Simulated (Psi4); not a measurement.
# BH3F− (SMILES [H][B-]([H])([H])F): PW91/d-aug-cc-pVDZ (density fitting)

What is the energy change on altering one bond length of BH3F− at PW91/d-aug-cc-pVDZ (density fitting)? 

The results are computed with Psi4 1.11.

2 further runs of the same task are left out: 2 set aside as unsound or not needed.

## (1) The molecule

BH3F− has 5 atoms, charge -1, and is taken as a singlet. SMILES: `[H][B-]([H])([H])F`. The coordinates come from a GFN2-xTB relaxation.

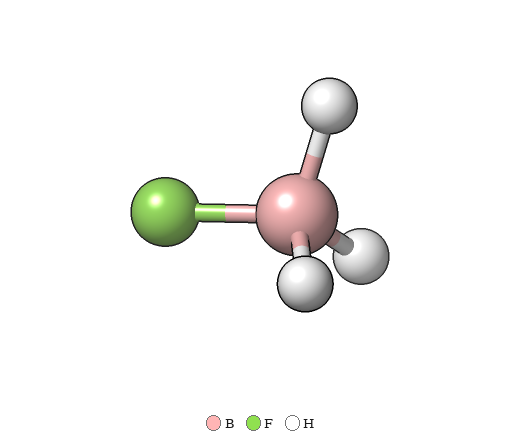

The structure, seen from a chosen angle (boron pink, fluorine green, hydrogen white).

## (2) The polarisability at PW91/d-aug-cc-pVDZ (density fitting)

Contents of job.py:

```python
import psi4

psi4.set_memory('1600 MB')
psi4.set_num_threads(1)
psi4.set_output_file('psi4.out', False)

m = psi4.geometry("""
-1 1
B     -0.00066140     0.00068030    -0.10796005
F      0.02362158    -0.03957087     2.62526422
H      2.19221459     0.02214759    -0.85844589
H     -1.11597776     1.91363116    -0.80150844
H     -1.09919699    -1.89688819    -0.85736874
units au
""")

e = psi4.properties('pw91/d-aug-cc-pVDZ', properties=['dipole_polarizabilities'], molecule=m)
print(f'pw91/d-aug-cc-pVDZ energy: {e:.10f} Eh')
```

Command:

```console
python job.py
```

psi4.out:

```text
Psi4 1.11 release

   => Loading Basis Set <=

    Name: D-AUG-CC-PVDZ
    Role: ORBITAL
    Keyword: BASIS

         ---------------------------------------------------------
                                   SCF
                              RKS Reference
                        1 Threads,   1525 MiB Core
         ---------------------------------------------------------

  ==> Geometry <==

    Molecular point group: c1
    Full point group: C1

    Geometry (in Bohr), charge = -1, multiplicity = 1:

       Center              X                  Y                   Z               Mass
    ------------   -----------------  -----------------  -----------------  -----------------
         B           -0.013326732446     0.022026759744    -1.505131953699    11.009305360000
         F            0.010956247554    -0.018224410256     1.228092316301    18.998403162730
         H            2.179549257554     0.043494049744    -2.255617793699     1.007825032230
         H           -1.128643092446     1.934977619744    -2.198680343699     1.007825032230
         H           -1.111862322446    -1.875541730256    -2.254540643699     1.007825032230

  Running in c1 symmetry.

  Rotational constants: A =      4.11335  B =      0.79158  C =      0.79152 [cm^-1]
  Rotational constants: A = 123315.25310  B =  23730.96782  C =  23729.22549 [MHz]
  Nuclear repulsion =   30.296986689827378

  Charge       = -1
  Multiplicity = 1
  Electrons    = 18
  Nalpha       = 9
  Nbeta        = 9

  ==> Algorithm <==

  SCF Algorithm Type is DF.
  DIIS enabled.
  MOM disabled.
  Fractional occupation disabled.
  Guess Type is SAD.
  Energy threshold   = 1.00e-06
  Density threshold  = 1.00e-06
  Integral threshold = 1.00e-12

  ==> Primary Basis <==

  Basis Set: D-AUG-CC-PVDZ
    Blend: D-AUG-CC-PVDZ
    Number of shells: 45
    Number of basis functions: 103
    Number of Cartesian functions: 109
    Spherical Harmonics?: true
    Max angular momentum: 2

  ==> DFT Potential <==

   => LibXC <=

    Version 7.1.2

   => Composite Functional: PW91 <=

    PW91 GGA Exchange-Correlation Functional

    Deriv               =              1
    GGA                 =           TRUE
    Meta                =          FALSE

    Exchange Hybrid     =          FALSE
    MP2 Hybrid          =          FALSE

   => Exchange Functionals <=

    1.0000    XC_GGA_X_PW91

   => Correlation Functionals <=

    1.0000    XC_GGA_C_PW91

   => LibXC Density Thresholds  <==

    XC_GGA_C_PW91:  1.00E-12
    XC_GGA_X_PW91:  1.00E-15

   => Molecular Quadrature <=

    Radial Scheme          =       TREUTLER
    Pruning Scheme         =           NONE
    Nuclear Scheme         =       TREUTLER

    Blocking Scheme        =         OCTREE
    BS radius alpha        =              1
    Pruning alpha          =              1
    Radial Points          =             75
    Spherical Points       =            302
    Total Points           =         110300
    Total Blocks           =            898
    Max Points             =            256
    Max Functions          =            103
    Weights Tolerance      =       1.00E-15

   => Loading Basis Set <=

    Name: (D-AUG-CC-PVDZ AUX)
    Role: JKFIT
    Keyword: DF_BASIS_SCF

  ==> Integral Setup <==

  DFHelper Memory: AOs need 0.019 GiB; user supplied 0.789 GiB.
  SCF_SUBTYPE=INCORE selected. In-core MEM_DF algorithm will be used.
  Using in-core AOs.

  ==> MemDFJK: Density-Fitted J/K Matrices <==

    J tasked:                   Yes
    K tasked:                    No
    wK tasked:                   No
    Memory [MiB]:               808
    Algorithm:                 Core
    Schwarz Cutoff:           1E-12
    Mask sparsity (%):       0.0000
    Fitting Condition:        1E-10

   => Auxiliary Basis Set <=

  Basis Set: (D-AUG-CC-PVDZ AUX)
    Blend: DEF2-UNIVERSAL-JKFIT
    Number of shells: 68
    Number of basis functions: 206
    Number of Cartesian functions: 242
    Spherical Harmonics?: true
    Max angular momentum: 4

  Cached 100.0% of DFT collocation blocks in 0.328 [GiB].

  Minimum eigenvalue in the overlap matrix is 3.1458308470E-05.
  Reciprocal condition number of the overlap matrix is 2.9537202851E-06.
    Using symmetric orthogonalization.

  ==> Pre-Iterations <==

  SCF Guess: Superposition of Atomic Densities via on-the-fly atomic UHF (no occupation information).

   -------------------------
    Irrep   Nso     Nmo
   -------------------------
     A        103     103
   -------------------------
    Total     103     103
   -------------------------

  ==> Iterations <==

                           Total Energy        Delta E     RMS |[F,P]|

   @DF-RKS iter SAD:  -125.90891319888092   -1.25909e+02   0.00000e+00
   @DF-RKS iter   1:  -126.22653013520639   -3.17617e-01   6.45563e-03 DIIS/ADIIS
   @DF-RKS iter   2:  -112.61739881251646    1.36091e+01   2.84909e-02 DIIS/ADIIS
   @DF-RKS iter   3:  -126.40678274386998   -1.37894e+01   4.13891e-03 DIIS/ADIIS
   @DF-RKS iter   4:  -126.49246008275571   -8.56773e-02   2.66982e-03 DIIS/ADIIS
   @DF-RKS iter   5:  -126.52070448496198   -2.82444e-02   1.89178e-04 DIIS/ADIIS
   @DF-RKS iter   6:  -126.52095084964444   -2.46365e-04   2.91607e-05 DIIS
   @DF-RKS iter   7:  -126.52095789572027   -7.04608e-06   7.63041e-06 DIIS
   @DF-RKS iter   8:  -126.52095830725199   -4.11532e-07   1.58678e-06 DIIS
   @DF-RKS iter   9:  -126.52095832284149   -1.55895e-08   3.15506e-07 DIIS
  Energy and wave function converged.

  ==> Post-Iterations <==

   Electrons on quadrature grid:
      Ntotal   =   17.9999544760 ; deviation = -4.552e-05

    Orbital Energies [Eh]
    ---------------------

    Doubly Occupied:

       1A    -24.016791     2A     -6.269638     3A     -0.808193
       4A     -0.231359     5A     -0.126586     6A     -0.122112
       7A     -0.122048     8A     -0.008773     9A     -0.008632

    Virtual:

      10A      0.066161    11A      0.066170    12A      0.068298
      13A      0.076177    14A      0.092712    15A      0.092727
      16A      0.107712    17A      0.132200    18A      0.134709
      19A      0.134714    20A      0.145843    21A      0.145871
      22A      0.147017    23A      0.152030    24A      0.152066
      25A      0.164055    26A      0.184285    27A      0.189368
      28A      0.189375    29A      0.195846    30A      0.196471
      31A      0.203233    32A      0.203255    33A      0.220382
      34A      0.222293    35A      0.222308    36A      0.227719
      37A      0.227734    38A      0.227771    39A      0.265846
      40A      0.265856    41A      0.303907    42A      0.366770
      43A      0.377464    44A      0.377605    45A      0.403380
      46A      0.412371    47A      0.412390    48A      0.447723
      49A      0.449021    50A      0.449025    51A      0.520769
      52A      0.523349    53A      0.523475    54A      0.552049
      55A      0.552092    56A      0.586910    57A      0.606577
      58A      0.647827    59A      0.647835    60A      0.653771
      61A      0.693308    62A      0.693359    63A      0.700752
      64A      0.700916    65A      0.719985    66A      0.772433
      67A      0.772433    68A      0.808869    69A      0.873199
      70A      0.873448    71A      0.890067    72A      1.115940
      73A      1.229397    74A      1.229791    75A      1.231932
      76A      1.232072    77A      1.267500    78A      1.445046
      79A      1.503558    80A      1.503875    81A      1.683980
      82A      1.684014    83A      1.773927    84A      1.773950
      85A      1.775569    86A      1.797257    87A      1.797652
      88A      1.850836    89A      2.098742    90A      2.136453
      91A      2.136890    92A      2.245367    93A      2.418193
      94A      2.419292    95A      2.445450    96A      2.445983
      97A      2.494422    98A      3.088475    99A      4.788812
     100A      4.788830   101A      4.911461   102A      4.911539
     103A      4.934953

    Final Occupation by Irrep:
              A
    DOCC [     9 ]
    NA   [     9 ]
    NB   [     9 ]

  @DF-RKS Final Energy:  -126.52095832284149

   => Energetics <=

    Nuclear Repulsion Energy =             30.2969866898273779
    One-Electron Energy =                -238.9321256461084317
    Two-Electron Energy =                  97.9102286272637912
    DFT Exchange-Correlation Energy =     -15.7960479938242262
    Empirical Dispersion Energy =           0.0000000000000000
    VV10 Nonlocal Energy =                  0.0000000000000000
    Total Energy =                       -126.5209583228414942

Computation Completed

Properties will be evaluated at   0.000000,   0.000000,   0.000000 [a0]

Properties computed using the PW91 density matrix

 Multipole Moments:

 ------------------------------------------------------------------------------------
     Multipole            Electronic (a.u.)      Nuclear  (a.u.)        Total (a.u.)
 ------------------------------------------------------------------------------------

 L = 1.  Multiply by 2.5417464519 to convert [e a0] to [Debye]
 Dipole X            :          0.0388292           -0.0289836            0.0098456
 Dipole Y            :         -0.0663673            0.0490440           -0.0173233
 Dipole Z            :          4.2069852           -3.1816677            1.0253175
 Magnitude           :                                                    1.0255111

 ------------------------------------------------------------------------------------

         ---------------------------------------------------------
                       CPSCF Linear Response Solver
         ---------------------------------------------------------

   ==> Requested Responses <==

    Dipole polarizabilities

   ==> Coupled-Perturbed RKS Solver <==

    Maxiter             =         100
    Convergence         =   1.000E-06
    Number of equations =           3
   -----------------------------------------------------
     Iter   Residual RMS      Max RMS  Remain  Time [s]
   -----------------------------------------------------
    Guess      2.570e+00    2.609e+00       3         1
        1      9.616e-01    1.562e+00       3         2
        2      2.228e-01    3.528e-01       3         3
        3      7.172e-02    9.666e-02       3         4
        4      1.699e-02    2.528e-02       3         4
        5      3.523e-03    6.100e-03       3         5
        6      8.213e-04    1.270e-03       3         6
        7      1.178e-04    1.218e-04       3         7
        8      1.785e-05    3.154e-05       3         8
        9      2.926e-06    5.211e-06       3         9
       10      6.216e-07    9.538e-07       0        10
   -----------------------------------------------------

    Solver has converged.

   ==> Response Properties <==

    => Dipole polarizabilities <=

              X          Y          Z
    ----- ---------- ---------- ----------
      X     44.61059   -0.03438   -0.07501
      Y     -0.03438   44.63224    0.11611
      Z     -0.07501    0.11611   35.58084

	total time  =         13 seconds =       0.22 minutes
```

The script printed:

```text
pw91/d-aug-cc-pVDZ energy: -126.5209583228 Eh
```

It took 13 s on 1 thread of AMD EPYC 9B45 (Zen 5), shared host; peak memory 0.56 GiB.

(Continued in part 2 of 2.)
